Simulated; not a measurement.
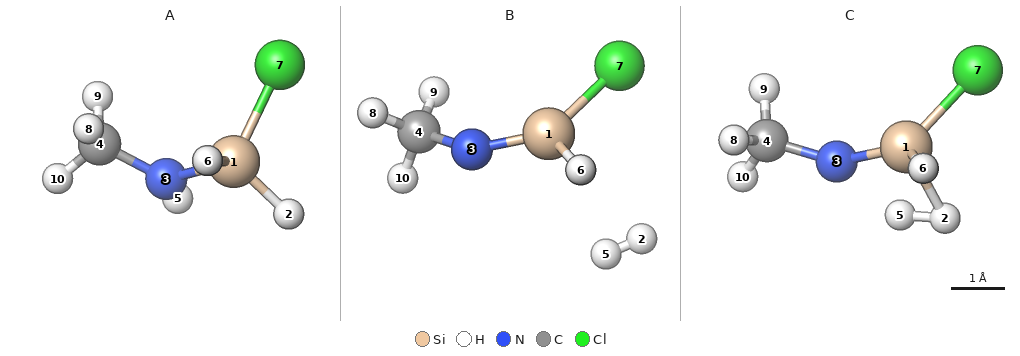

Three geometries of CH6ClNSi: a saddle point and the two minima that it joins, in shuffled order. The picture is a ball-and-stick view, seen at a tilt. Sticks join atoms that are closer than about 1.2 times the sum of their covalent radii (a little more with hydrogen).

Stationary points at PBE0-D4/def2-TZVP, single-point energies with CCSD(T)/CBS (def2-TZVPP where no basis is named). The energies are electronic, without zero-point or thermal terms, and both ends are the minima reached downhill from the saddle, with any fragments still in contact. CCSD(T)/CBS stands for a frozen-core estimate: MP2 correlation extrapolated from def2-TZVPP and def2-QZVPP, CCSD(T) minus MP2 from the smaller set.

Q: Which frame is the transition state, what reaction does it lead through, and what barrier is to be expected?

A: Frame C is the saddle point. Counted by bonded pieces, A holds CH₆ClNSi and B holds CH₄ClNSi + H₂. From A over the saddle to B, a bond forms: H2–H5 (2.76 → 0.90 → 0.75 Å). Bonds break: Si1–H2 (1.48 → 1.76 → 3.27 Å), N3–H5 (1.01 → 1.61 → 3.54 Å). The saddle has one imaginary mode, 1086i cm⁻¹. With CCSD(T)/CBS the barrier is 3.56 eV from A and 1.09 eV from B, and B lies 2.47 eV above A.

Timing: 3 of the runs behind this (PBE0-D4/def2-TZVP vibrational analysis; inputs of 10 atoms) took 48 to 56 s of wall time each, on 4 threads of Intel Xeon 6975P-C. Launch command: `dft run in.yaml --threads 4 --pin off --events-out ev --progress --plain --max-ram 9574MiB`. The hosts were shared, and the program was a development build.
